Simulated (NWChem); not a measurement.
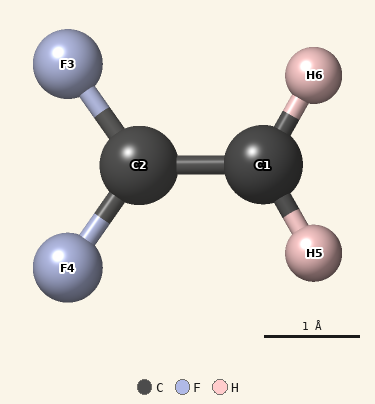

The structure (ball-and-stick view, seen on its broad side; atoms are numbered from 1 in the order of the input). Bond lengths as drawn: C–C 1.31 Å, C–F 1.31 Å and C–H 1.08 Å.

## Single-point calculation, with input and output: C2H2F2

System: C2H2F2, SMILES C=C(F)F.
Method: PBE/jun-cc-pV(D+d)Z, RKS (NWChem 7.3.0).

The input:
```
start c2h2f2
title "C2H2F2"
memory stack 880 mb heap 220 mb global 1100 mb

geometry noautosym nocenter noautoz
   C       -0.122900       0.481650      -0.536680
   C        0.098000      -0.383950       0.427820
   F       -0.461900      -0.352950       1.615320
   F        0.912200      -1.411450       0.350720
   H        0.387200       0.371250      -1.480680
   H       -0.812600       1.295450      -0.376480
end

basis spherical bse
   C library "jun-cc-pV(D+d)Z"
   F library "jun-cc-pV(D+d)Z"
   H library "jun-cc-pV(D+d)Z"
end

dft
   xc xpbe96 cpbe96
   grid fine
   convergence energy 1e-08
   iterations 100
   mulliken
   print low
end

task dft
```

Machine: 1 thread of Intel Xeon (Sapphire Rapids), 16 GiB of memory available, shared host.

Launch command:
```bash
nwchem c2h2f2.nw > c2h2f2.out
```

What the program printed:
```
Northwest Computational Chemistry Package (NWChem) 7.3.0
             --------------------------------------------------------

           Job information
           ---------------

    nwchem branch   = 7.3.0
    use scalapack   = T
    input           = c2h2f2.nw
    prefix          = c2h2f2.
    data base       = ./c2h2f2.db
    status          = startup
    nproc           =        1

           Memory information
           ------------------

    heap     =     28835834 doubles =      220.0 Mbytes
    stack    =    115343359 doubles =      880.0 Mbytes
    global   =    144179200 doubles =     1100.0 Mbytes (distinct from heap & stack)
    total    =    288358393 doubles =     2200.0 Mbytes
    verify   = yes
    hardfail = no

           Directory information
           ---------------------

  0 permanent = .
  0 scratch   = .

                                NWChem Input Module
                                -------------------

                                      C2H2F2
                                      ------

 Scaling coordinates for geometry "geometry" by  1.889725989
 (inverse scale =  0.529177249)

                             Geometry "geometry" -> ""
                             -------------------------

 Output coordinates in angstroms (scale by  1.889725989 to convert to a.u.)

  No.       Tag          Charge          X              Y              Z
 ---- ---------------- ---------- -------------- -------------- --------------
    1 C                    6.0000    -0.12290000     0.48165000    -0.53668000
    2 C                    6.0000     0.09800000    -0.38395000     0.42782000
    3 F                    9.0000    -0.46190000    -0.35295000     1.61532000
    4 F                    9.0000     0.91220000    -1.41145000     0.35072000
    5 H                    1.0000     0.38720000     0.37125000    -1.48068000
    6 H                    1.0000    -0.81260000     1.29545000    -0.37648000

      Atomic Mass
      -----------

      C                 12.000000
      F                 18.998400
      H                  1.007825

 Effective nuclear repulsion energy (a.u.)     118.2532001925

            Nuclear Dipole moment (a.u.)
            ----------------------------
        X                 Y               Z
 ---------------- ---------------- ----------------
     6.5722780157   -25.7507291286    28.6936749996

            XYZ format geometry
            -------------------
     6
 geometry
 C                    -0.12290000     0.48165000    -0.53668000
 C                     0.09800000    -0.38395000     0.42782000
 F                    -0.46190000    -0.35295000     1.61532000
 F                     0.91220000    -1.41145000     0.35072000
 H                     0.38720000     0.37125000    -1.48068000
 H                    -0.81260000     1.29545000    -0.37648000

 ==============================================================================
                                internuclear distances
 ------------------------------------------------------------------------------
       center one      |      center two      | atomic units |  angstroms
 ------------------------------------------------------------------------------
    2 C                |   1 C                |     2.48434  |     1.31466
    3 F                |   2 C                |     2.48167  |     1.31324
    4 F                |   2 C                |     2.48168  |     1.31325
    5 H                |   1 C                |     2.03839  |     1.07867
    6 H                |   1 C                |     2.03847  |     1.07871
 ------------------------------------------------------------------------------
                         number of included internuclear distances:          5
 ==============================================================================

 ==============================================================================
                                 internuclear angles
 ------------------------------------------------------------------------------
        center 1       |       center 2       |       center 3       |  degrees
 ------------------------------------------------------------------------------
    2 C                |   1 C                |   5 H                |   119.68
    2 C                |   1 C                |   6 H                |   119.68
    5 H                |   1 C                |   6 H                |   120.63
    1 C                |   2 C                |   3 F                |   125.19
    1 C                |   2 C                |   4 F                |   125.19
    3 F                |   2 C                |   4 F                |   109.63
 ------------------------------------------------------------------------------
                            number of included internuclear angles:          6
 ==============================================================================

                      Basis "ao basis" -> "" (spherical)
                      -----
  [basis functions not shown]

 Summary of "ao basis" -> "" (spherical)
 ------------------------------------------------------------------------------
       Tag                 Description            Shells   Functions and Types
 ---------------- ------------------------------  ------  ---------------------
 C                      jun-cc-pV(D+d)Z              8       18   4s3p1d
 F                      jun-cc-pV(D+d)Z              8       18   4s3p1d
 H                      jun-cc-pV(D+d)Z              3        5   2s1p

  pbe96 is a nonlocal functional; adding pw91lda local functional.

                                 NWChem DFT Module
                                 -----------------

                                      C2H2F2

  Caching 1-el integrals
   Time after variat. SCF:      0.4

     ---------------------------------------------
      Total Density - Mulliken Population Analysis
     ---------------------------------------------

    Atom       Charge   Shell Charges
 -----------   ------   -------------------------------------------------------
    1 C    6     6.59   2.00  0.73  0.45  0.12  2.17  1.06  0.02  0.03
    2 C    6     5.10   2.00  0.66  0.40 -0.00  1.39  0.45 -0.01  0.21
    3 F    9     9.31   2.00  0.91  0.98  0.01  3.42  1.95  0.04  0.00
    4 F    9     9.31   2.00  0.91  0.98  0.01  3.42  1.95  0.04  0.00
    5 H    1     0.85   0.66  0.15  0.03
    6 H    1     0.85   0.66  0.15  0.03
   Time prior to 1st pass:      0.4

           Memory utilization after 1st SCF pass:
           Heap Space remaining (MW):        0.00                  54
          Stack Space remaining (MW):      115.34           115342756

   convergence    iter        energy       DeltaE   RMS-Dens  Diis-err    time
 ---------------- ----- ----------------- --------- --------- ---------  ------
 d= 0,ls=0.0,diis     1   -276.6917556090 -3.95D+02  2.03D-02  1.10D+00     1.8
 d= 0,ls=0.0,diis     2   -276.4613167462  2.30D-01  1.32D-02  3.42D+00     3.1
 d= 0,ls=0.0,diis     3   -276.8001541315 -3.39D-01  4.65D-03  6.06D-02     4.4
 d= 0,ls=0.0,diis     4   -276.7984364901  1.72D-03  2.27D-03  8.48D-02     5.8
 d= 0,ls=0.0,diis     5   -276.8093547865 -1.09D-02  2.40D-04  1.41D-03     7.1
  Resetting Diis
 d= 0,ls=0.0,diis     6   -276.8094664925 -1.12D-04  7.51D-05  5.14D-05     8.4
 d= 0,ls=0.0,diis     7   -276.8094735738 -7.08D-06  2.39D-05  8.14D-07     9.8
 d= 0,ls=0.0,diis     8   -276.8094733093  2.64D-07  1.65D-05  2.71D-06    11.1
 d= 0,ls=0.0,diis     9   -276.8094736732 -3.64D-07  3.40D-06  1.77D-07    12.4
 d= 0,ls=0.0,diis    10   -276.8094736942 -2.11D-08  6.87D-07  6.27D-09    13.7
 d= 0,ls=0.0,diis    11   -276.8094736950 -8.16D-10  1.07D-07  2.35D-10    15.0

         Total DFT energy =     -276.809473695024
      One electron energy =     -615.967850625106
           Coulomb energy =      253.085750797792
    Exchange-Corr. energy =      -32.180574060232
 Nuclear repulsion energy =      118.253200192523

 Numeric. integr. density =       31.999999832327

     Total iterative time =     14.6s

     ---------------------------------------------
      Total Density - Mulliken Population Analysis
     ---------------------------------------------

    Atom       Charge   Shell Charges
 -----------   ------   -------------------------------------------------------
    1 C    6     6.23   2.02  0.65  0.40  0.16  2.14  0.81  0.02  0.03
    2 C    6     5.76   2.02  0.69  0.38 -0.02  1.99  0.50 -0.03  0.24
    3 F    9     9.11   2.01  0.90  0.99  0.04  3.34  1.75  0.07  0.01
    4 F    9     9.11   2.01  0.90  0.99  0.04  3.34  1.75  0.07  0.01
    5 H    1     0.90   0.74  0.12  0.03
    6 H    1     0.90   0.74  0.12  0.03

     -------------------------------------------
      Total Density - Lowdin Population Analysis
     -------------------------------------------

    Atom       Charge   Shell Charges
 -----------   ------   -------------------------------------------------------
    1 C    6     6.14   1.87  0.55  0.34  0.07  1.90  1.14  0.13  0.13
    2 C    6     6.06   1.87  0.57  0.27  0.06  1.77  0.85  0.11  0.56
    3 F    9     9.01   1.92  0.91  0.74  0.13  3.17  1.87  0.26  0.01
    4 F    9     9.01   1.92  0.91  0.74  0.13  3.17  1.87  0.26  0.01
    5 H    1     0.89   0.59  0.22  0.09
    6 H    1     0.89   0.59  0.22  0.09

 Task  times  cpu:       14.9s     wall:       14.9s
 Total times  cpu:       15.0s     wall:       15.0s
```

Key numbers:

```tsv
quantity	value
outcome	converged
total energy	−276.809474 hartree
wall time	16 s
peak memory	0.11 GiB
```
